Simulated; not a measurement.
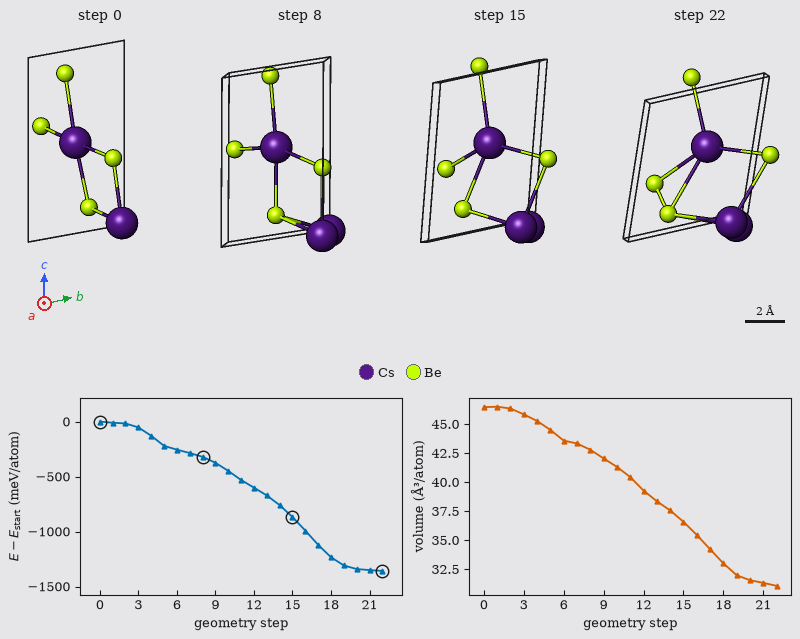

Frames of a relaxation of solid CsBe₂ (built on the fluorite_225 type) (coarse preliminary run), marked on the history of the run. A ball-and-stick model of the cell of the calculation, reduced to other axes, seen along the a axis. Lengths and directions refer to the drawn axes.

The calculation used DFT PBE, scalar-relativistic, plane waves, PAW. (plane-wave cutoff 420 eV; k-point mesh 6 × 6 × 6; occupations gaussian; smearing width 0.1 eV; no spin polarisation; cell and atoms relaxed; force threshold 0.015 eV/Å; at most 120 steps)

Question: Describe the path.

Answer: The run was cut off at its time limit before the relaxation converged, so the last structure is only a point on the way. The energy falls by 1358 meV per atom in 22 geometry steps. Largest force component: 0.29 eV/Å at the start, 0.049 eV/Å at the end. The pressure goes from 0.03 to 0.03 GPa. The largest move relative to the cell is that of a Be atom, 1.92 Å roughly along −b. By element the largest moves are Be 1.92 Å, Cs 0.90 Å. The drawn cell changes as follows: a 5.725 → 4.268 Å (−25.5 %), b 5.773 → 6.659 Å (+15.3 %), c 10.066 → 7.730 Å (−23.2 %), α 73.6° → 64.9°, β 73.7° → 70.1°, γ 62.5° → 77.6°; the volume changes by −33.1 %. Among the contacts that change: Be–Be 7.007 → 2.088 Å, Be–Be 5.728 → 2.105 Å, Be–Be 5.649 → 2.104 Å, Be–Be 4.156 → 2.139 Å. Among the angles between lasting bonds that change: Cs–Be–Cs 112.3° → 62.9°, Cs–Be–Cs 112.8° → 68.8°, Cs–Be–Cs 106.2° → 62.9°. The space group stays P1 (No. 1). From step 0 to 8: Be atoms move most (0.88 Å), volume −7.9 %, energy −320 meV per atom. From step 8 to 15: Be atoms move most (0.91 Å), volume −14.5 %, energy −548 meV per atom. From step 15 to 22: a Be atom moves most (0.63 Å), volume −15.1 %, energy −491 meV per atom.

```
step  E − E(0), meV/atom  largest force component, eV/Å  pressure, GPa  volume, Å³/atom
   0                0.00                         0.2941           0.03           46.460
   1              -10.14                         0.0803          -0.04           46.500
   2              -16.29                         0.1346          -0.07           46.347
   3              -52.50                         0.3273          -0.20           45.841
   4             -128.25                         0.5973          -0.40           45.273
   5             -220.19                         0.5909          -0.34           44.505
   6             -254.93                         0.4967           0.44           43.582
   7             -285.68                         0.1971           0.02           43.332
   8             -319.99                         0.3606          -0.28           42.793
   9             -373.93                         0.6529          -0.49           42.045
  10             -447.95                         0.8591          -0.64           41.320
  11             -531.01                         0.6955          -0.62           40.442
  12             -600.03                         0.6058          -0.11           39.279
  13             -671.54                         0.9312          -0.23           38.358
  14             -759.29                         1.1699          -0.69           37.567
  15             -867.70                         1.3423          -1.08           36.589
  16             -991.08                         1.4161          -1.34           35.461
  17            -1120.84                         1.4705          -1.31           34.218
  18            -1233.54                         1.3330          -0.91           33.008
  19            -1308.49                         0.7729          -0.14           31.981
  20            -1341.26                         0.1996           0.21           31.552
  21            -1350.37                         0.1058           0.12           31.326
  22            -1358.40                         0.0486           0.03           31.066
```

Cost: the PBE cell relaxation behind this (6 atoms in its input) was stopped at its time limit after 26 min of wall time on one thread of Arm Neoverse V1, with a peak memory of 0.82 GiB. The command was `dft run input.yaml --threads 1 --pin off --max-ram 2560MiB --backend cpu --events-out ev --progress --plain --runs-dir out`. The host was shared, so the time is rough. The program was a development build.
